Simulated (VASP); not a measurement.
**Gap, carriers and strain in TiGe**

Aim: the gap of TiGe, the masses at its band edges and their response to strain. The cell is generated by rule, not measured, and may not be a known phase.

Program: VASP 6.6.1. Level of theory: PBEsol; plane waves and PAW (Ti_sv, Ge_d), in the first sound run; inputs show where later runs differ. Results are calculated unless marked as measured.

The structure was built from a prototype and need not be the compound's stable phase.

### 1. The structure

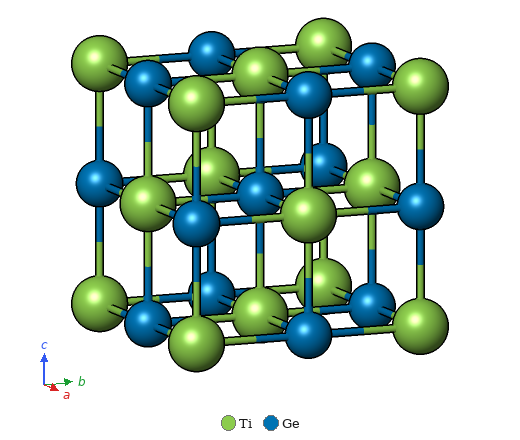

Start, viewed slightly off an axis; titanium green, germanium blue. This picture shows the conventional cell, with its axes. Some periodic images of atoms are drawn too.

### 2. Relaxation of the atoms

The cell is kept as given; the atoms are relaxed first, so that no residual force shifts the band edges.

INCAR reads:

```
SYSTEM = TiGe
PREC = Accurate
ENCUT = 410
EDIFF = 1E-06
NELM = 100
ISMEAR = 0
SIGMA = 0.02
LREAL = .FALSE.
ALGO = Normal
GGA = PS
NBANDS = 19
LASPH = .TRUE.
LORBIT = 11
LWAVE = .FALSE.
LCHARG = .FALSE.
KPAR = 4
IBRION = 2
NSW = 40
ISIF = 2
EDIFFG = -0.005
```

POSCAR reads:

```
TiGe
1.0
    0.0000000000      2.7050000000      2.7050000000
    2.7050000000      0.0000000000      2.7050000000
    2.7050000000      2.7050000000      0.0000000000
Ti Ge
1 1
Direct
    0.0000000000      0.0000000000      0.0000000000
    0.5000000000      0.5000000000      0.5000000000
```

KPOINTS reads:

```
Automatic mesh
0
Gamma
10 10 10
0 0 0
```

The projector-augmented-wave data sets are Ti_sv and Ge_d (PBE family, release 64).

Started as:

```sh
$ mpirun -np 4 vasp_std
```

The log of the run:

```text
[banner, memory and clock lines left out]
running    4 mpi-ranks, on    1 nodes
 distrk:  each k-point on    1 cores,    4 groups
 distr:  one band on    1 cores,    1 groups

 POSCAR found type information on POSCAR TiGe
 POSCAR found :  2 types and       2 ions
|                                                                             |
|               ----> ADVICE to this user running VASP <----                  |
|                                                                             |
|     You enforced a specific xc type in the INCAR file but a different       |
|     [... a line on the potential file left out ...]
|     I HOPE YOU KNOW WHAT YOU ARE DOING!                                     |
|                                                                             |

 LDA part: xc-table for (Slater+PW92), standard interpolation
 POSCAR, INCAR and KPOINTS ok, starting setup
 FFT: planning ... GRIDC
 FFT: planning ... GRID_SOFT
 FFT: planning ... GRID
 WAVECAR not read
 entering main loop
       N       E                     dE             d eps       ncg     rms          rms(c)
DAV:   1     0.187550475513E+03    0.18755E+03   -0.12059E+04  1891   0.266E+03
DAV:   2     0.482661486705E+01   -0.18272E+03   -0.17926E+03  1795   0.496E+02
DAV:   3    -0.158892852900E+02   -0.20716E+02   -0.20364E+02  1990   0.135E+02
DAV:   4    -0.169611135482E+02   -0.10718E+01   -0.10671E+01  2603   0.293E+01
DAV:   5    -0.169834903455E+02   -0.22377E-01   -0.22371E-01  2131   0.337E+00    0.109E+01
DAV:   6    -0.145040180985E+02    0.24795E+01   -0.18490E+01  1963   0.344E+01    0.552E+00
DAV:   7    -0.140922398699E+02    0.41178E+00   -0.42815E+00  1967   0.193E+01    0.229E+00
DAV:   8    -0.140701572437E+02    0.22083E-01   -0.54004E-01  1951   0.686E+00    0.130E+00
DAV:   9    -0.140424566257E+02    0.27701E-01   -0.11846E-01  1967   0.318E+00    0.232E-01
DAV:  10    -0.140431644351E+02   -0.70781E-03   -0.56666E-03  2455   0.936E-01    0.101E-01
DAV:  11    -0.140431076605E+02    0.56775E-04   -0.16509E-04  2085   0.888E-02    0.445E-02
DAV:  12    -0.140431022857E+02    0.53748E-05   -0.39950E-05  2317   0.532E-02    0.425E-03
DAV:  13    -0.140431019184E+02    0.36727E-06   -0.11647E-06  1528   0.966E-03
   1 F= -.14043102E+02 E0= -.14042893E+02  d E =-.140431E+02
 curvature:   0.00 expect dE= 0.000E+00 dE for cont linesearch  0.000E+00
 trial: gam= 0.00000 g(F)=  0.779E-58 g(S)=  0.000E+00 ort = 0.000E+00 (trialstep = 0.100E+01)
 search vector abs. value=  0.100E-09
 reached required accuracy - stopping structural energy minimisation
```

Elapsed: 9.2 s, on 4 MPI ranks of AMD EPYC 7R43, shared host; peak memory 0.56 GiB; 35 s of CPU time.

The logs omit lines about the potential files and the build; timing stands in the text.

Parts of OUTCAR (step 2):

```text
ion  position               nearest neighbor table
   1  0.000  0.000  0.000-   2 2.71   2 2.71   2 2.71   2 2.71   2 2.71   2 2.71
   2  0.500  0.500  0.500-   1 2.71   1 2.71   1 2.71   1 2.71   1 2.71   1 2.71

  LATTYP: Found a face centered cubic cell.
 ALAT       =     5.4100000000

 Subroutine GETGRP returns: Found 48 space group operations
 (whereof 48 operations were pure point group operations)

The static configuration has the point symmetry O_h .

 Found     47 irreducible k-points:

   k-points           NKPTS =     47   k-points in BZ     NKDIM =     47   number of bands    NBANDS=     19

   dimension x,y,z NGX =    28 NGY =   28 NGZ =   28
   dimension x,y,z NGXF=    56 NGYF=   56 NGZF=   56

   ENCUT  =  410.0 eV  30.13 Ry    5.49 a.u.   6.32  6.32  6.32*2*pi/ulx,y,z

   NELECT =      26.0000    total number of electrons

 k-points in reciprocal lattice and weights: Automatic mesh
   0.00000000  0.00000000  0.00000000       0.001
   0.10000000  0.00000000  0.00000000       0.008
   0.20000000  0.00000000  0.00000000       0.008
   0.30000000  0.00000000  0.00000000       0.008
   0.40000000  0.00000000  0.00000000       0.008
   0.50000000  0.00000000  0.00000000       0.004
   0.10000000  0.10000000  0.00000000       0.006
   0.20000000  0.10000000  0.00000000       0.024
   0.30000000  0.10000000  0.00000000       0.024
[...]
-0.30000000  0.40000000  0.20000000       0.024
  -0.30000000  0.50000000  0.20000000       0.012

 average (electrostatic) potential at core
       1 -74.9687       2 -71.8849

 E-fermi :   6.2534

 k-point     1 :       0.0000    0.0000    0.0000
  band No.  band energies     occupation
    ...
      6     -17.5207      2.00000
      7     -17.4913      2.00000
      8     -17.4913      2.00000
      9     -17.4913      2.00000
     10      -3.9072      2.00000
     11       6.3575      0.00000
     12       6.3575      0.00000
     13       6.3575      0.00000
     14       6.6929      0.00000
     15       6.6929      0.00000
    ...

 k-point     2 :       0.1000    0.0000    0.0000
  band No.  band energies     occupation
    ...
      9     -17.4906      2.00000
     10      -3.7652      2.00000
     11       6.0425      2.00000
     12       6.2444      1.47661
     13       6.2444      1.47648
     14       6.5487      0.00000
     15       6.5487      0.00000
     16       8.5291      0.00000
     17       9.4684      0.00000
     18       9.4684      0.00000
    ...

 k-point     3 :       0.2000    0.0000    0.0000
  band No.  band energies     occupation
    ...
      9     -17.4888      2.00000
     10      -3.3511      2.00000
     11       5.0104      2.00000
     12       5.6782      2.00000
     13       5.6782      2.00000
     14       6.7262      0.00000
     15       6.7262      0.00000
     16       7.9751      0.00000
     17      10.3246      0.00000
     18      10.3246      0.00000
    ...

  Total       -3.5153675     -3.5153675     -3.5153675      0.0000000     -0.0000000      0.0000000
  in kB     -142.2818525   -142.2818525   -142.2818525      0.0000000     -0.0000000      0.0000000
  external PRESSURE =    -142.2818525 kB  Pullay stress =       0.0000000 kB

  energy-cutoff  :      410.00
  volume of cell :       39.59
      direct lattice vectors                 reciprocal lattice vectors
     0.000000000  2.705000000  2.705000000    -0.184842884  0.184842884  0.184842884
     2.705000000  0.000000000  2.705000000     0.184842884 -0.184842884  0.184842884
     2.705000000  2.705000000  0.000000000     0.184842884  0.184842884 -0.184842884

 POSITION                                       TOTAL-FORCE (eV/Angst)
 -----------------------------------------------------------------------------------
      0.00000      0.00000      0.00000         0.000000     -0.000000     -0.000000
      2.70500      2.70500      2.70500        -0.000000      0.000000      0.000000
 -----------------------------------------------------------------------------------
    total drift:                                0.000000      0.000000      0.000000

  FREE ENERGIE OF THE ION-ELECTRON SYSTEM (eV)
  ---------------------------------------------------
  free  energy   TOTEN  =       -14.0431019184 eV

  energy  without entropy=      -14.0426847046  energy(sigma->0) =      -14.04289331

 reached required accuracy - stopping structural energy minimisation

 total charge
# of ion       s       p       d       tot
------------------------------------------
    1        2.147   6.079   1.878  10.103
    2        1.151   1.263   9.992  12.406
--------------------------------------------------
tot          3.298   7.342  11.869  22.509

[... 3 further parts left out ...]
```

CONTCAR:

```
TiGe
   1.00000000000000
     0.0000000000000000    2.7050000000000001    2.7050000000000001
     2.7050000000000001    0.0000000000000000    2.7050000000000001
     2.7050000000000001    2.7050000000000001    0.0000000000000000
  Ti              Ge
     1     1
Direct
     0.0000000000000000    0.0000000000000000    0.0000000000000000
     0.5000000000000000    0.5000000000000000    0.5000000000000000
```

The PAW data sets were made with PBE, which is usual practice but a small mismatch for other functionals. The run keeps the 48 symmetry operations of its start, so it cannot find a distortion of lower symmetry.

The forces vanish from the start, and no atom moves.

Numbers from this step:

- SCF cycles: 13
- electrons: 26
- bands: 19
- irreducible k-points: 47
- symmetry operations: 48
- free energy (TOTEN): -14.04 eV
- energy at zero smearing: -14.04 eV
- Fermi energy: 6.253 eV
- pressure: -14.23 GPa
- metallic: yes

### 3. Bands on a dense mesh

A dense even mesh and a path are solved together, since either alone can miss a band edge.

INCAR, as its differences from that of step 2:

```diff
@@ -10,3 +10,3 @@
 GGA = PS
-NBANDS = 19
+NBANDS = 25
 LASPH = .TRUE.
@@ -16,5 +16,2 @@
 KPAR = 4
-IBRION = 2
-NSW = 40
 ISIF = 2
-EDIFFG = -0.005
```

POSCAR is that of step 2.

KPOINTS reads:

```
Automatic mesh
0
Gamma
12 12 12
0 0 0
```

KPOINTS_OPT reads:

```
Line mode
24
Line-mode
Reciprocal
  0.00000000   0.00000000   0.00000000 GAMMA
  0.50000000   0.00000000   0.50000000 X

  0.50000000   0.00000000   0.50000000 X
  0.50000000   0.25000000   0.75000000 W

  0.50000000   0.25000000   0.75000000 W
  0.37500000   0.37500000   0.75000000 K

  0.37500000   0.37500000   0.75000000 K
  0.00000000   0.00000000   0.00000000 GAMMA

  0.00000000   0.00000000   0.00000000 GAMMA
  0.50000000   0.50000000   0.50000000 L

  0.50000000   0.50000000   0.50000000 L
  0.62500000   0.25000000   0.62500000 U

  0.62500000   0.25000000   0.62500000 U
  0.50000000   0.25000000   0.75000000 W

  0.50000000   0.25000000   0.75000000 W
  0.50000000   0.50000000   0.50000000 L

  0.50000000   0.50000000   0.50000000 L
  0.37500000   0.37500000   0.75000000 K

  0.62500000   0.25000000   0.62500000 U
  0.50000000   0.00000000   0.50000000 X
```

Started as:

```sh
$ mpirun -np 4 vasp_std
```

The log of the run:

```text
[banner, memory and clock lines left out]
running    4 mpi-ranks, on    1 nodes
 distrk:  each k-point on    1 cores,    4 groups
 distr:  one band on    1 cores,    1 groups

 POSCAR found type information on POSCAR TiGe
 POSCAR found :  2 types and       2 ions
 [... a notice as in an earlier step ...]

 LDA part: xc-table for (Slater+PW92), standard interpolation
 POSCAR, INCAR and KPOINTS ok, starting setup
 FFT: planning ... GRIDC
 FFT: planning ... GRID_SOFT
 FFT: planning ... GRID
 WAVECAR not read
 entering main loop
       N       E                     dE             d eps       ncg     rms          rms(c)
DAV:   1     0.197622643120E+03    0.19762E+03   -0.10828E+04  4347   0.201E+03
DAV:   2     0.671605108476E+01   -0.19091E+03   -0.18221E+03  3640   0.443E+02
DAV:   3    -0.161356599694E+02   -0.22852E+02   -0.22595E+02  4084   0.110E+02
DAV:   4    -0.169623244113E+02   -0.82666E+00   -0.82460E+00  4468   0.213E+01
DAV:   5    -0.169810430374E+02   -0.18719E-01   -0.18715E-01  4330   0.307E+00    0.109E+01
DAV:   6    -0.145487038969E+02    0.24323E+01   -0.97409E+00  3934   0.261E+01    0.542E+00
DAV:   7    -0.140987985109E+02    0.44991E+00   -0.26844E+00  3972   0.138E+01    0.218E+00
DAV:   8    -0.141094366205E+02   -0.10638E-01   -0.51675E-01  4372   0.559E+00    0.191E+00
DAV:   9    -0.140448637874E+02    0.64573E-01   -0.22078E-01  3885   0.354E+00    0.295E-01
DAV:  10    -0.140444574218E+02    0.40637E-03   -0.88052E-03  4301   0.881E-01    0.105E-01
DAV:  11    -0.140443735528E+02    0.83869E-04   -0.44423E-04  4326   0.152E-01    0.540E-02
DAV:  12    -0.140443589311E+02    0.14622E-04   -0.59404E-05  4803   0.521E-02    0.141E-02
DAV:  13    -0.140443566504E+02    0.22808E-05   -0.33114E-06  4267   0.155E-02    0.564E-03
DAV:  14    -0.140443571685E+02   -0.51816E-06   -0.77803E-07  2713   0.803E-03
   1 F= -.14044357E+02 E0= -.14044191E+02  d E =-.332794E-03
 Start KPOINTS_OPT (optional k-point list driver)
k-point batch [1-72\240]
       N       E                     dE             ncg
DAV:   1    -0.150090550757E+05   -0.69445E+05     4329
DAV:   2    -0.284280002421E+05   -0.13419E+05     3632
DAV:   3    -0.299525532790E+05   -0.15246E+04     4238
DAV:   4    -0.300015604285E+05   -0.49007E+02     4246
DAV:   5    -0.300028326453E+05   -0.12722E+01     4316
DAV:   6    -0.300028696785E+05   -0.37033E-01     4201
DAV:   7    -0.300028712758E+05   -0.15973E-02     4465
DAV:   8    -0.300028713345E+05   -0.58613E-04     3770
DAV:   9    -0.300028713379E+05   -0.34611E-05     2704
DAV:  10    -0.300028713381E+05   -0.19572E-06     2044
[...]
k-point batch [217-240\240]
       N       E                     dE             ncg
DAV:   1     0.347956473321E+05   -0.26304E+05     1501
DAV:   2     0.304701311906E+05   -0.43255E+04     1208
DAV:   3     0.299830162613E+05   -0.48711E+03     1473
DAV:   4     0.299681092653E+05   -0.14907E+02     1339
DAV:   5     0.299677218357E+05   -0.38743E+00     1471
DAV:   6     0.299677108128E+05   -0.11023E-01     1331
DAV:   7     0.299677102569E+05   -0.55587E-03     1511
DAV:   8     0.299677102327E+05   -0.24226E-04     1248
DAV:   9     0.299677102312E+05   -0.14717E-05      878
DAV:  10     0.299677102311E+05   -0.82517E-07      693
```

Wall time 44 s (4 MPI ranks); peak memory 0.75 GiB.

Parts of OUTCAR (step 3):

```text
The static configuration has the point symmetry O_h .

 Found     72 irreducible k-points:

   k-points           NKPTS =     72   k-points in BZ     NKDIM =     72   number of bands    NBANDS=     25

   NELECT =      26.0000    total number of electrons

 E-fermi :   6.2797

 k-point     1 :       0.0000    0.0000    0.0000
  band No.  band energies     occupation
    ...
      6     -17.5191      2.00000
      7     -17.4897      2.00000
      8     -17.4897      2.00000
      9     -17.4897      2.00000
     10      -3.9068      2.00000
     11       6.3565      0.00000
     12       6.3565      0.00000
     13       6.3565      0.00000
     14       6.6917      0.00000
     15       6.6917      0.00000
    ...

 k-point     2 :       0.0833    0.0000    0.0000
  band No.  band energies     occupation
    ...
      7     -17.4895      2.00000
      8     -17.4893      2.00000
      9     -17.4893      2.00000
     10      -3.8080      2.00000
     11       6.1422      2.00000
     12       6.3032      0.09658
     13       6.3032      0.09655
     14       6.5544      0.00000
     15       6.5544      0.00000
     16       8.6537      0.00000
    ...

  Total       -3.5207454     -3.5207454     -3.5207454     -0.0000000     -0.0000000      0.0000000
  in kB     -142.4995182   -142.4995182   -142.4995182     -0.0000000     -0.0000000      0.0000000
  external PRESSURE =    -142.4995182 kB  Pullay stress =       0.0000000 kB

  FREE ENERGIE OF THE ION-ELECTRON SYSTEM (eV)
  ---------------------------------------------------
  free  energy   TOTEN  =       -14.0443571685 eV

  energy  without entropy=      -14.0440243745  energy(sigma->0) =      -14.04419077

 total charge
# of ion       s       p       d       tot
------------------------------------------
    1        2.147   6.079   1.877  10.103
    2        1.151   1.264   9.991  12.406
--------------------------------------------------
tot          3.298   7.342  11.869  22.509

[... 7 parts as in an earlier step ...]

[... 6 further parts left out ...]
```

Numbers from this step:

```yaml
scf_cycles: 14
bands: 25
irreducible_k_points: 72
fermi_energy: 6.280 eV
pressure: -14.25 GPa
```

Electronic bands along the path, in eV, zero at the Fermi level; # counts the bands kept:

| point | #1 | #2 | #3 | #4 | #5 | #6 | #7 | #8 |
| --- | --- | --- | --- | --- | --- | --- | --- | --- |
| Γ | -10.19 | 0.08 | 0.08 | 0.08 | 0.41 | 0.41 | 2.76 | 2.76 |
| X | -7.87 | -3.29 | -1.10 | 0.12 | 0.12 | 0.89 | 1.43 | 1.43 |
| W | -7.59 | -2.62 | -2.62 | -1.94 | 1.37 | 1.37 | 1.43 | 1.75 |
| K | -7.66 | -2.96 | -2.75 | -1.01 | 0.54 | 1.26 | 1.70 | 2.16 |
| Γ | -10.19 | 0.08 | 0.08 | 0.08 | 0.41 | 0.41 | 2.76 | 2.76 |
| L | -7.86 | -4.58 | -1.59 | -1.59 | 1.14 | 1.14 | 1.69 | 4.98 |
| U | -7.66 | -2.96 | -2.75 | -1.01 | 0.54 | 1.26 | 1.70 | 2.16 |
| W | -7.59 | -2.62 | -2.62 | -1.94 | 1.37 | 1.37 | 1.43 | 1.75 |
| L | -7.86 | -4.58 | -1.59 | -1.59 | 1.14 | 1.14 | 1.69 | 4.98 |
| K | -7.66 | -2.96 | -2.75 | -1.01 | 0.54 | 1.26 | 1.70 | 2.16 |
| jump to U | -7.66 | -2.96 | -2.75 | -1.01 | 0.54 | 1.26 | 1.70 | 2.16 |
| X | -7.87 | -3.29 | -1.10 | 0.12 | 0.12 | 0.89 | 1.43 | 1.43 |

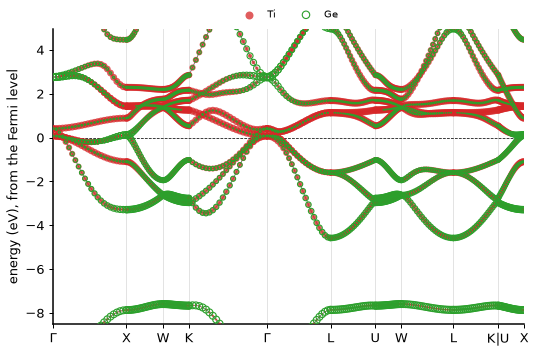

Electronic bands along the path; dots are coloured as in the legend, and their area grows with the weight.

Of the bands kept, 4 cross the Fermi level on this path.

[end of part 1 of 3]

[Lines on the potential files, build, host, timing and source positions are cut from VASP's logs without a mark.]

[Logs are printed without paths, hosts, clocks, repeated set-up lines and the standing remarks that a program may print on its own settings, such as how far it seeks lower states.]

[Hosts, paths, dates, database ids (printed as entryN), source tags and the programs' standing remarks are cut or masked in the printed files.]

[In band tables of VASP the shares of atoms and orbitals are scaled to a sum of 1 inside the atoms' spheres.]
